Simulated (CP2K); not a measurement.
# Fluoroallene: bond lengths and angles

Fluoroallene (C₃H₃F), its geometry optimised with PBE in CP2K. Hydrogen atoms carry no label.

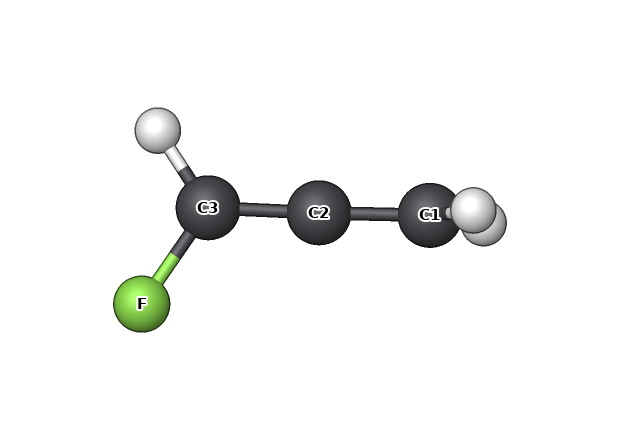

All atoms other than hydrogen lie in one plane, to within 0.01 Å. Among the bonds without hydrogen the shortest is a C–C bond with 1.308 Å, the longest a C–F bond with 1.377 Å.

| bond | length (Å) |
| --- | --- |
| C1–C2 | 1.309 |
| C2–C3 | 1.308 |
| C3–F | 1.377 |

| angle | degrees |
| --- | --- |
| C1–C2–C3 | 178.7 |
| C2–C3–F | 121.7 |

Measured cost: 4.1 min on 2 threads of Arm Neoverse V2, shared host (CP2K, relaxation, PBE, C3H3F, 7 atoms, basis TZV2P-MOLOPT).
